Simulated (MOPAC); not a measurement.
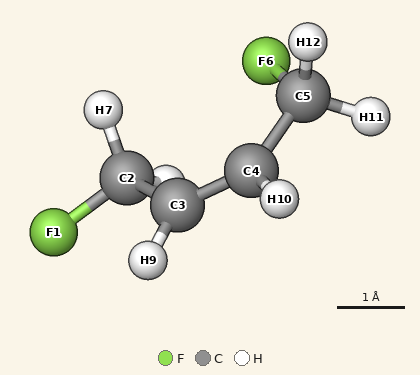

*The structure as given in the input (ball-and-stick view, seen at an oblique angle; atoms are numbered from 1 in the order of the input).*

**Geometry relaxation of C4H6F2 (part 1 of 2)**

C4H6F2, computed with PM6-DH+, closed shell, dispersion DH+ (MOPAC 23.2.5).

The geometry comes from this level: PBE0-D4/def2-TZVP.

**The input (c4h6f2.mop)**
```
PM6-DH+ CYCLES=400 LBFGS GNORM=1 DISP THREADS=1 AUX(PRECISION=6)
C4H6F2
FCC=CCF
F -2.718200 1 -0.273100 1 0.813000 1
C -1.571100 1 0.173100 1 0.177400 1
C -0.411300 1 -0.642500 1 0.653000 1
C 0.863300 1 -0.544400 1 0.299000 1
C 1.471300 1 0.406000 1 -0.666700 1
F 0.538300 1 1.258500 1 -1.223800 1
H -1.451800 1 1.233500 1 0.412300 1
H -1.728200 1 0.075300 1 -0.899500 1
H -0.686800 1 -1.401000 1 1.379900 1
H 1.579700 1 -1.226600 1 0.749600 1
H 1.958700 1 -0.136000 1 -1.486400 1
H 2.233200 1 1.022200 1 -0.173700 1
```

Hardware: 1 thread of Arm Neoverse N1, 98 GiB of memory available, shared host.

Launch command:
```bash
mopac c4h6f2.mop
```

**What the program printed**
```
MOPAC v23.2.5
PM6-DH+ CALCULATION RESULTS

 *  PM6-DH+    - CORRECT DISPERSION AND HYDROGEN BOND TERMS USING PM6-DH+
 *  LBFGS      - USE THE LBFGS GEOMETRY OPTIMIZER
 *  THREADS=1  - MULTI-THREADING NOT USED
 *  CYCLES=    - DO A MAXIMUM OF 400 STEPS
 *  GNORM      - EXIT WHEN GRADIENT NORM DROPS BELOW 1.000
 *  AUX        - OUTPUT AUXILIARY INFORMATION
 *  DISP       - PRINT DISPERSION AND HYDROGEN BOND ENERGIES
PM6-DH+ CYCLES=400 LBFGS GNORM=1 DISP THREADS=1 AUX(PRECISION=6)
 C4H6F2
 FCC=CCF
   ATOM   CHEMICAL          X               Y               Z
  NUMBER   SYMBOL      (ANGSTROMS)     (ANGSTROMS)     (ANGSTROMS)

     1       F         -2.71820000  *  -0.27310000  *   0.81300000  *
     2       C         -1.57110000  *   0.17310000  *   0.17740000  *
     3       C         -0.41130000  *  -0.64250000  *   0.65300000  *
     4       C          0.86330000  *  -0.54440000  *   0.29900000  *
     5       C          1.47130000  *   0.40600000  *  -0.66670000  *
     6       F          0.53830000  *   1.25850000  *  -1.22380000  *
     7       H         -1.45180000  *   1.23350000  *   0.41230000  *
     8       H         -1.72820000  *   0.07530000  *  -0.89950000  *
     9       H         -0.68680000  *  -1.40100000  *   1.37990000  *
    10       H          1.57970000  *  -1.22660000  *   0.74960000  *
    11       H          1.95870000  *  -0.13600000  *  -1.48640000  *
    12       H          2.23320000  *   1.02220000  *  -0.17370000  *

          CARTESIAN COORDINATES

    NO.       ATOM           X           Y           Z

     1         F         -2.7182     -0.2731      0.8130
     2         C         -1.5711      0.1731      0.1774
     3         C         -0.4113     -0.6425      0.6530
     4         C          0.8633     -0.5444      0.2990
     5         C          1.4713      0.4060     -0.6667
     6         F          0.5383      1.2585     -1.2238
     7         H         -1.4518      1.2335      0.4123
     8         H         -1.7282      0.0753     -0.8995
     9         H         -0.6868     -1.4010      1.3799
    10         H          1.5797     -1.2266      0.7496
    11         H          1.9587     -0.1360     -1.4864
    12         H          2.2332      1.0222     -0.1737

 "Third-Generation Hydrogen-Bonding Corrections for Semiempirical QM Methods and Force Fields"

           Empirical Formula: C4 H6 F2  =    12 atoms

      MOLECULAR POINT GROUP   :   Cs

      RHF CALCULATION, NO. OF DOUBLY OCCUPIED LEVELS = 18

          Geometry optimization using L-BFGS
 CYCLE:     1 TIME:   0.008 TIME LEFT:  2.00D  GRAD.:    39.598 HEAT: -89.70852
 CYCLE:     2 TIME:   0.000 TIME LEFT:  2.00D  GRAD.:    38.156 HEAT: -89.72390
 CYCLE:     3 TIME:   0.000 TIME LEFT:  2.00D  GRAD.:    20.144 HEAT: -90.16000
 CYCLE:     4 TIME:   0.008 TIME LEFT:  2.00D  GRAD.:    38.098 HEAT: -89.72389
 CYCLE:     5 TIME:   0.000 TIME LEFT:  2.00D  GRAD.:    40.153 HEAT: -89.75911
 CYCLE:     6 TIME:   0.000 TIME LEFT:  2.00D  GRAD.:    29.167 HEAT: -90.38047
 CYCLE:     7 TIME:   0.000 TIME LEFT:  2.00D  GRAD.:    11.176 HEAT: -90.68763
 CYCLE:     8 TIME:   0.008 TIME LEFT:  2.00D  GRAD.:     8.204 HEAT: -90.74447
 CYCLE:     9 TIME:   0.000 TIME LEFT:  2.00D  GRAD.:     7.972 HEAT: -90.76309
 CYCLE:    10 TIME:   0.000 TIME LEFT:  2.00D  GRAD.:     7.513 HEAT: -90.76983
 CYCLE:    11 TIME:   0.000 TIME LEFT:  2.00D  GRAD.:     6.319 HEAT: -90.78199
 CYCLE:    12 TIME:   0.008 TIME LEFT:  2.00D  GRAD.:     6.117 HEAT: -90.79259
 CYCLE:    13 TIME:   0.000 TIME LEFT:  2.00D  GRAD.:     5.296 HEAT: -90.80082
 CYCLE:    14 TIME:   0.000 TIME LEFT:  2.00D  GRAD.:     5.213 HEAT: -90.80593
 CYCLE:    15 TIME:   0.008 TIME LEFT:  2.00D  GRAD.:     5.852 HEAT: -90.81034
 CYCLE:    16 TIME:   0.000 TIME LEFT:  2.00D  GRAD.:     5.730 HEAT: -90.81486
 CYCLE:    17 TIME:   0.000 TIME LEFT:  2.00D  GRAD.:     7.462 HEAT: -90.82034
 CYCLE:    18 TIME:   0.000 TIME LEFT:  2.00D  GRAD.:     1.843 HEAT: -90.83425
 CYCLE:    19 TIME:   0.008 TIME LEFT:  2.00D  GRAD.:     0.977 HEAT: -90.83594

 -------------------------------------------------------------------------------
 PM6-DH+ CYCLES=400 LBFGS GNORM=1 DISP THREADS=1 AUX(PRECISION=6)
 C4H6F2
 FCC=CCF

     HERBERTS TEST WAS SATISFIED IN BFGS
     SCF FIELD WAS ACHIEVED

                              PM6-DH+ CALCULATION

          FINAL HEAT OF FORMATION =        -90.83594 KCAL/MOL =    -380.05756 KJ/MOL

          TOTAL ENERGY            =     -34898.75689 KCAL/MOL = ELECTRONIC ENERGY + CORE-CORE REPULSION
          ENERGY OF ATOMS         =      34808.50498 KCAL/MOL
                              SUM =        -90.25191 KCAL/MOL
          DISPERSION ENERGY       =         -0.58403 KCAL/MOL
                              SUM =        -90.83594 KCAL/MOL = FINAL HEAT OF FORMATION

          TOTAL ENERGY            =      -1513.35333 EV
          ELECTRONIC ENERGY       =      -4627.25466 EV
          CORE-CORE REPULSION     =       3113.90133 EV
          COSMO AREA              =        123.40 SQUARE ANGSTROMS
          COSMO VOLUME            =        110.52 CUBIC ANGSTROMS

          GRADIENT NORM           =          0.97686          =       0.28200 PER ATOM
          IONIZATION POTENTIAL    =         10.284128 EV
          HOMO LUMO ENERGIES (EV) =        -10.284  0.649
          NO. OF FILLED LEVELS    =         18
          MOLECULAR WEIGHT        =         92.0882         POINT GROUP:  Cs

          MOLECULAR DIMENSIONS (Angstroms)

            Atom       Atom       Distance
            H    11    F     1     5.22968
            H    10    F     6     3.33882
            H    12    H     8     2.42210

          SCF CALCULATIONS        =         20

          WALL-CLOCK TIME         =      0.055 SECONDS
          COMPUTATION TIME        =      0.055 SECONDS

   ATOM   CHEMICAL          X               Y               Z
  NUMBER   SYMBOL      (ANGSTROMS)     (ANGSTROMS)     (ANGSTROMS)

     1       F         -2.72073046  *  -0.27409438  *   0.81481908  *
     2       C         -1.57642705  *   0.16280650  *   0.18785780  *
     3       C         -0.42315756  *  -0.65714520  *   0.66847893  *
     4       C          0.85208963  *  -0.53629808  *   0.29425943  *
     5       C          1.48200773  *   0.41232747  *  -0.67464155  *
     6       F          0.58462264  *   1.27639763  *  -1.25003471  *
     7       H         -1.47313470  *   1.23871859  *   0.44159244  *
     8       H         -1.75624416  *   0.05256205  *  -0.90215343  *
     9       H         -0.69213787  *  -1.42770727  *   1.40371755  *
    10       H          1.59858546  *  -1.21159789  *   0.73264305  *
    11       H          1.96037369  *  -0.13846103  *  -1.51293270  *
    12       H          2.24125284  *   1.04749176  *  -0.16950575  *

                             CARTESIAN COORDINATES

   1    F       -2.720730459    -0.274094384     0.814819082
   2    C       -1.576427045     0.162806496     0.187857804
   3    C       -0.423157563    -0.657145200     0.668478933
   4    C        0.852089628    -0.536298084     0.294259434
   5    C        1.482007729     0.412327472    -0.674641547
   6    F        0.584622643     1.276397632    -1.250034707
   7    H       -1.473134700     1.238718595     0.441592442
   8    H       -1.756244165     0.052562055    -0.902153426
   9    H       -0.692137868    -1.427707271     1.403717554
  10    H        1.598585460    -1.211597891     0.732643051
  11    H        1.960373690    -0.138461031    -1.512932703
  12    H        2.241252843     1.047491763    -0.169505747

           Empirical Formula: C4 H6 F2  =    12 atoms

      MOLECULAR POINT GROUP   :   Cs

                  EIGENVALUES
 -41.24790 -40.98561 -28.27738 -25.79264 -23.41595 -19.39841 -17.58933 -17.40361
 -17.02762 -16.85404 -15.93153 -15.32706 -14.37086 -13.92476 -13.45001 -13.34831
 -12.21316 -10.28413   0.64921   2.87175   3.06853   3.51308   3.95255   4.94081
   5.02756   5.26649   5.40078   5.44945   5.57750   5.90011

              NET ATOMIC CHARGES AND DIPOLE CONTRIBUTIONS

  ATOM NO.   TYPE          CHARGE      No. of ELECS.   s-Pop       p-Pop
    1          F          -0.197357        7.1974     1.97281     5.22455
    2          C          -0.072827        4.0728     1.11857     2.95426
    3          C          -0.146226        4.1462     1.11499     3.03124
    4          C          -0.226472        4.2265     1.11168     3.11479
    5          C          -0.063652        4.0637     1.11785     2.94580
    6          F          -0.193447        7.1934     1.97231     5.22113
    7          H           0.150472        0.8495     0.84953
    8          H           0.150474        0.8495     0.84953
    9          H           0.162596        0.8374     0.83740
   10          H           0.156962        0.8430     0.84304
   11          H           0.139726        0.8603     0.86027
   12          H           0.139752        0.8602     0.86025
 DIPOLE           X         Y         Z       TOTAL
 POINT-CHG.     2.655    -0.549    -0.073     2.712
 HYBRID        -0.272     0.057     0.007     0.278
 SUM            2.384    -0.492    -0.067     2.435

          ATOMIC ORBITAL ELECTRON POPULATIONS

     Atom    s        px        py        pz
    1  F   1.97281   1.46455   1.91963   1.84036
    2  C   1.11857   0.84846   1.05640   1.04939
    3  C   1.11499   0.97270   1.03202   1.02652
    4  C   1.11168   1.03082   1.04857   1.03540
    5  C   1.11785   0.94717   0.96805   1.03058
    6  F   1.97231   1.68154   1.68618   1.85342
    7  H   0.84953
    8  H   0.84953
    9  H   0.83740
   10  H   0.84304
   11  H   0.86027
   12  H   0.86025

 *                    *
 * JOB ENDED NORMALLY *
 *                    *

 TOTAL JOB TIME:             0.06 SECONDS

 == MOPAC DONE ==
```

**Trajectory as extended XYZ (Å, eV, eV/Å), 18 of the 19 frames kept, from step=0 to step=18**
```
12
Properties=species:S:1:pos:R:3:forces:R:3 step=0 energy=-3.89013
F    -2.7182   -0.2731    0.8130    0.3351   0.1937  -0.2405
C    -1.5711    0.1731    0.1774   -0.0350  -0.3628   0.3255
C    -0.4113   -0.6425    0.6530   -0.9144  -0.1155   0.2969
C     0.8633   -0.5444    0.2990    0.3079   0.1081  -0.1612
C     1.4713    0.4060   -0.6667   -0.1849   0.1989  -0.1382
F     0.5383    1.2585   -1.2238    0.4494  -0.1729   0.0573
H    -1.4518    1.2335    0.4123   -0.0964   0.4147   0.2253
H    -1.7282    0.0753   -0.8995   -0.2277  -0.1376  -0.3997
H    -0.6868   -1.4010    1.3799   -0.1308  -0.2832   0.2753
H     1.5797   -1.2266    0.7496    0.2854  -0.1185   0.0450
H     1.9587   -0.1360   -1.4864    0.0482  -0.1025  -0.4149
H     2.2332    1.0222   -0.1737    0.1632   0.3776   0.1292
12
Properties=species:S:1:pos:R:3:forces:R:3 step=1 energy=-3.89080
F    -2.7181   -0.2731    0.8129    0.3293   0.1916  -0.2374
C    -1.5711    0.1730    0.1775   -0.0348  -0.3553   0.3188
C    -0.4115   -0.6425    0.6531   -0.8456  -0.1128   0.2800
C     0.8634   -0.5444    0.2990    0.2453   0.1017  -0.1423
C     1.4713    0.4060   -0.6667   -0.1784   0.1957  -0.1366
F     0.5384    1.2585   -1.2238    0.4449  -0.1693   0.0550
H    -1.4518    1.2336    0.4124   -0.0963   0.4111   0.2242
H    -1.7283    0.0753   -0.8996   -0.2267  -0.1371  -0.3961
H    -0.6868   -1.4011    1.3800   -0.1307  -0.2832   0.2752
H     1.5798   -1.2266    0.7496    0.2836  -0.1171   0.0442
H     1.9587   -0.1360   -1.4865    0.0475  -0.1013  -0.4130
H     2.2332    1.0223   -0.1737    0.1618   0.3760   0.1280
12
Properties=species:S:1:pos:R:3:forces:R:3 step=2 energy=-3.90971
F    -2.7145   -0.2709    0.8103    0.0591   0.0881  -0.0892
C    -1.5715    0.1692    0.1809    0.0254  -0.0153   0.0076
C    -0.4177   -0.6437    0.6555   -0.0308  -0.1554   0.1456
C     0.8627   -0.5435    0.2983   -0.2748  -0.0011   0.0578
C     1.4695    0.4082   -0.6683    0.0977   0.0060  -0.0262
F     0.5435    1.2566   -1.2233    0.2287   0.0108  -0.0586
H    -1.4530    1.2384    0.4150   -0.0916   0.2321   0.1713
H    -1.7309    0.0736   -0.9042   -0.1737  -0.1131  -0.2197
H    -0.6884   -1.4045    1.3833   -0.1163  -0.2578   0.2500
H     1.5831   -1.2280    0.7501    0.1791  -0.0329  -0.0081
H     1.9592   -0.1372   -1.4914    0.0083  -0.0494  -0.3065
H     2.2351    1.0267   -0.1722    0.0889   0.2880   0.0760
12
Properties=species:S:1:pos:R:3:forces:R:3 step=3 energy=-3.89080
F    -2.7181   -0.2731    0.8129    0.3276   0.1925  -0.2379
C    -1.5711    0.1730    0.1775   -0.0338  -0.3550   0.3183
C    -0.4115   -0.6425    0.6531   -0.8431  -0.1131   0.2798
C     0.8634   -0.5444    0.2990    0.2443   0.1012  -0.1417
C     1.4713    0.4060   -0.6667   -0.1777   0.1943  -0.1356
F     0.5384    1.2585   -1.2238    0.4450  -0.1682   0.0541
H    -1.4518    1.2336    0.4124   -0.0966   0.4106   0.2244
H    -1.7283    0.0753   -0.8996   -0.2269  -0.1374  -0.3956
H    -0.6868   -1.4011    1.3800   -0.1310  -0.2830   0.2752
H     1.5798   -1.2266    0.7496    0.2836  -0.1171   0.0442
H     1.9587   -0.1360   -1.4865    0.0472  -0.1010  -0.4130
H     2.2332    1.0223   -0.1737    0.1615   0.3762   0.1278
12
Properties=species:S:1:pos:R:3:forces:R:3 step=4 energy=-3.89232
F    -2.7178   -0.2729    0.8127    0.3113   0.1830  -0.2260
C    -1.5711    0.1727    0.1777   -0.0249  -0.3311   0.2955
C    -0.4114   -0.6426    0.6531   -0.9974  -0.1301   0.3270
C     0.8627   -0.5444    0.2991    0.4204   0.1123  -0.1884
C     1.4712    0.4062   -0.6669   -0.1622   0.1773  -0.1237
F     0.5389    1.2583   -1.2238    0.4292  -0.1555   0.0462
H    -1.4519    1.2340    0.4126   -0.0957   0.3950   0.2197
H    -1.7285    0.0751   -0.9000   -0.2218  -0.1353  -0.3802
H    -0.6870   -1.4014    1.3803   -0.1282  -0.2777   0.2699
H     1.5801   -1.2267    0.7496    0.2717  -0.1073   0.0381
H     1.9588   -0.1361   -1.4869    0.0433  -0.0974  -0.4020
H     2.2334    1.0227   -0.1735    0.1545   0.3668   0.1241
12
Properties=species:S:1:pos:R:3:forces:R:3 step=5 energy=-3.91927
F    -2.7156   -0.2657    0.8060    0.0057   0.0241  -0.0221
C    -1.5691    0.1664    0.1828   -0.0118   0.1754  -0.1498
C    -0.4158   -0.6463    0.6574   -0.8031  -0.2323   0.3743
C     0.8573   -0.5441    0.2999    0.6380   0.0110  -0.1437
C     1.4702    0.4064   -0.6669    0.1563   0.0380  -0.0666
F     0.5495    1.2580   -1.2257    0.1857   0.0090  -0.0480
H    -1.4553    1.2423    0.4189   -0.0614   0.0760   0.1186
H    -1.7348    0.0709   -0.9079   -0.1014  -0.0915  -0.0718
H    -0.6914   -1.4084    1.3874   -0.0824  -0.2039   0.1958
H     1.5868   -1.2293    0.7505    0.0780   0.0406  -0.0518
H     1.9590   -0.1377   -1.4973   -0.0253  -0.0219  -0.1794
H     2.2363    1.0325   -0.1711    0.0217   0.1754   0.0445
```
